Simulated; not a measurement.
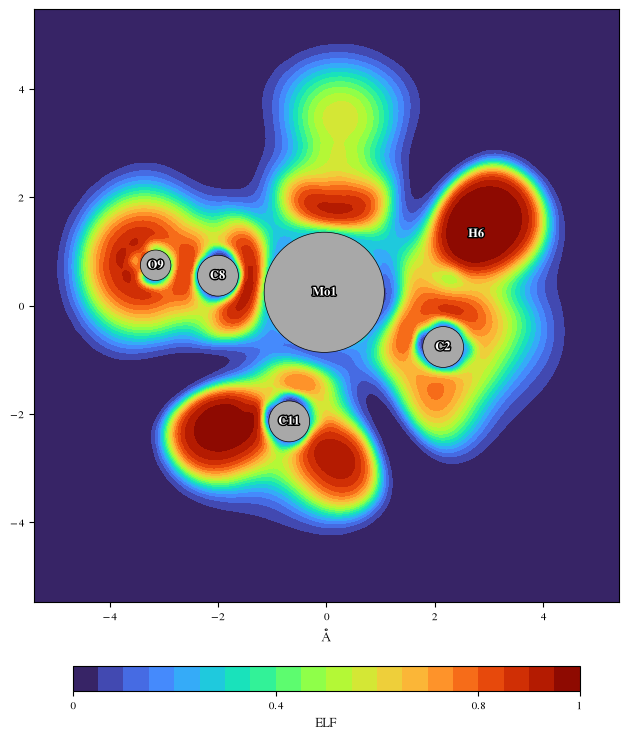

Figure. C$_{9}$H$_{12}$MoO$_{3}$ (fac-Mo(C2H4)3(CO)3). ELF on the plane of atoms C8, Mo1 and C11. Grey discs cover the atomic cores.

Geometry: PBE-D4/def2-SVP; core potentials replace the inner electrons of Mo.

Theory: RKS PBE0-D4/def2-TZVP.

```xyz
25

Mo   -0.2918   -0.3021   -0.2972
C     0.2682   -0.4152    2.0498
C    -1.1194   -0.4914    2.0208
H     0.8674   -1.3302    2.1744
H     0.7703    0.5309    2.3021
H    -1.7439    0.3908    2.2284
H    -1.6345   -1.4611    2.1004
C    -0.2525   -0.4299   -2.2788
O    -0.2555   -0.5445   -3.4400
C     2.0449    0.2960   -0.4210
C     2.0399   -1.0931   -0.4717
H     2.1593    0.8805   -1.3468
H     2.2879    0.8198    0.5158
H     2.2577   -1.6976    0.4219
H     2.1286   -1.6244   -1.4318
C    -2.2738   -0.2980   -0.4258
O    -3.4347   -0.3219   -0.5406
C    -0.4540    2.0421    0.2615
C    -0.5068    2.0126   -1.1272
H    -1.3807    2.1503    0.8457
H     0.4793    2.3096    0.7793
H     0.3820    2.2354   -1.7369
H    -1.4691    2.0759   -1.6581
C    -0.3868   -2.2857   -0.2598
O    -0.4818   -3.4486   -0.2644
```

Q: What does the map show?

A:
- The section cuts through Mo, C, H and O sites.
- C–O (1.17 Å): the ELF peaks at about 0.85 between the atoms; a multiple bond.
- C–Mo (1.99 Å): the ELF peaks at about 0.90 in the valence shell of C, 0.5 Å from its nucleus, and is about 0.20 at the midpoint.
- The ELF also peaks beside O9, away from the bonds: lone-pair regions.

Cost: the PBE0-D4/def2-TZVP single point behind this (25 atoms in its input) took 2.8 min of wall time on 4 threads of Intel Xeon at 2.5 GHz. Launch command: `dft run in.yaml --threads 4 --pin off --events-out ev --progress --plain --max-ram 9574MiB`. The host was shared, so the time is rough. The program was a development build.
